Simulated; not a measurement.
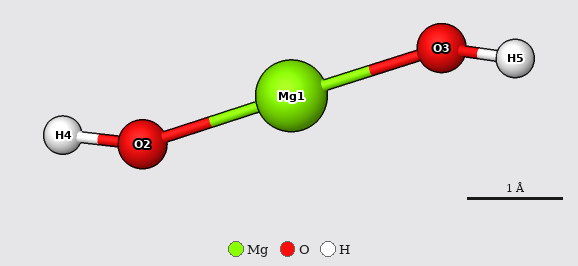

The input geometry (ball-and-stick view, seen at an oblique angle; atoms are numbered from 1 in the order of the input). Sticks mark near contacts.

Single-point calculation, with input and output: MgH2O2

The run: single-point calculation of MgH2O2. Method and program: RKS wB97X-D/6-31G*.

The geometry comes from this level: B3LYP-D4/def2-TZVP.

Input file
```yaml
crystal:
  periodic: [false, false, false]
  atoms:
    - {symbol: Mg, position_ang: [-0.001253, 0.015284, -0.006202]}
    - {symbol: O, position_ang: [-1.664387, -0.308883, 0.501171]}
    - {symbol: O, position_ang: [1.656531, 0.350967, -0.534405]}
    - {symbol: H, position_ang: [-2.475005, -0.171780, 0.978063]}
    - {symbol: H, position_ang: [2.484114, 0.114403, -0.938618]}
basis:
  gaussian: {orbitals: "6-31G*"}
hamiltonian: {xc: {name: wB97X-D}}
scf: {omitted_lower_state_checks: [starts]}
```

Machine: 4 threads of Arm Neoverse V2, 95 GiB of memory available, shared host.

Launch command:
```bash
dft run in.yaml --threads 4 --pin off --events-out ev --progress --plain --max-ram 3916MiB
```

Output
```
Error: YAML parse error: error: line 11 column 19: hamiltonian.xc: no functional is named "wB97X-D"; the names, which are not case-sensitive, are SVWN5, SPW92, PBE, PBE0, PBEsol, revPBE, revPBE0, RPBE, rPW86-PBE, HSE06, wPBEh, LC-wPBE, HISS, HF, BLYP, B3LYP, B3LYP5, BHLYP, CAM-B3LYP, r2SCAN, r2SCANh, r2SCAN0, r2SCAN50, B97, wB97, wB97X, wB97X-V, B97M-V, wB97M-V, B2PLYP, B2GP-PLYP, PBE0-DH, PBE-QIDH
  --> <input>:11:19
   |
 9 | basis:
10 |   gaussian: {orbitals: "6-31G*"}
11 | hamiltonian: {xc: {name: wB97X-D}}
   |                   ^ hamiltonian.xc: no functional is named "wB97X-D"; the names, which are not case-sensitive, are SVWN5, SPW92, PBE, PBE0, PBEsol, revPBE, revPBE0, RPBE, rPW86-PBE, HSE06, wPBEh, LC-wPBE, HISS, HF, BLYP, B3LYP, B3LYP5, BHLYP, CAM-B3LYP, r2SCAN, r2SCANh, r2SCAN0, r2SCAN50, B97, wB97, wB97X, wB97X-V, B97M-V, wB97M-V, B2PLYP, B2GP-PLYP, PBE0-DH, PBE-QIDH
12 | scf: {omitted_lower_state_checks: [starts]}
   |
```

Outcome

- outcome: refused by the program

What went wrong

A setting was made wrong on purpose: method. The program refused the input: “YAML parse error: error: line 11 column 19: hamiltonian.xc: no functional is named "wB97X-D" …”

Run time: the run behind this (5 atoms in its input) lasted 0.05 s of wall time on 4 threads of Arm Neoverse V2. The machine was shared with other jobs. The program was a development build.
